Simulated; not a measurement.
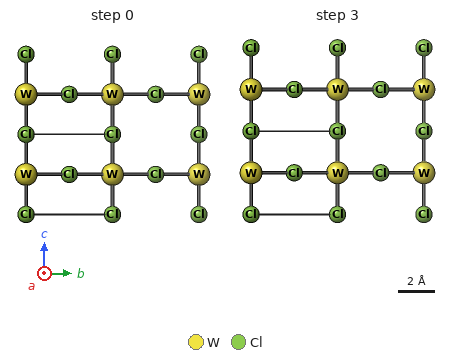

The structure of solid WCl4 (a generated structure, set up in P6/mmm) (coarse preliminary run) before (left) and after (right) a relaxation, at one scale.

Style: ball-and-stick. Shown: the cell of the calculation, repeated 1 × 2 × 2 with one cell outlined, along the a axis.

Method: DFT PBE, scalar-relativistic, plane waves, PAW.

Input
```yaml
crystal:
  lattice:
    - [5.5956451275, 0.0, 0.0]
    - [-2.7978225637, 4.8459708309, 0.0]
    - [0.0, 0.0, 4.4901212863]
  atoms:
    - { symbol: W, position: [0.0, 0.0, 0.5], spin: 0.43 }
    - { symbol: Cl, position: [0.5, 0.0, 0.5] }
    - { symbol: Cl, position: [0.0, 0.5, 0.5] }
    - { symbol: Cl, position: [0.5, 0.5, 0.5] }
    - { symbol: Cl, position: [0.0, 0.0, 0.0] }
basis:
  ecutwfc: 420
kpoints:
  mp_grid: { grid: [6, 6, 4] }
hamiltonian:
  xc: pbe
scf:
  occupations: { method: gaussian, width: 0.1 }
  lower_state_search: "off"
output:
  forces: true
  stress: true
  eigenvalues: true
  populations: true
magnetization:
  spin_polarized: true
relax:
  adjacent_minimum: "off"
  f_tol: 0.04
  max_steps: 70
  cell: { stress_tol: 0.4 }
```

Command:
```bash
dft run input.yaml --threads 1 --pin off --max-ram 2560MiB --backend cpu --events-out ev --progress --plain --runs-dir out
```

**What changed between the two?**

No atom moves by more than 0.005 Å relative to the cell. The drawn cell changes as follows: a = b unchanged at 5.596 Å, c 4.490 → 4.673 Å (+4.1 %); the volume changes by +4.1 %. Some distances before and after: W1–Cl5 2.245 → 2.337 Å. The space group stays P6/mmm (No. 191). The energy falls by 20.0 meV per atom in 2 accepted moves (3 points after the start). All forces vanish by symmetry, so only the cell relaxes. Pressure: 2.36 GPa at the start and 0.21 GPa at the end. The SCF was repeated once at an unchanged geometry on a basis and grid sized afresh for the cell, which shifted the energy by 0.1 meV per atom at most. Cost: 25 s on 1 thread of Intel(R) Xeon(R) 6975P-C (Granite Rapids) (shared host), peak memory 0.49 GiB.
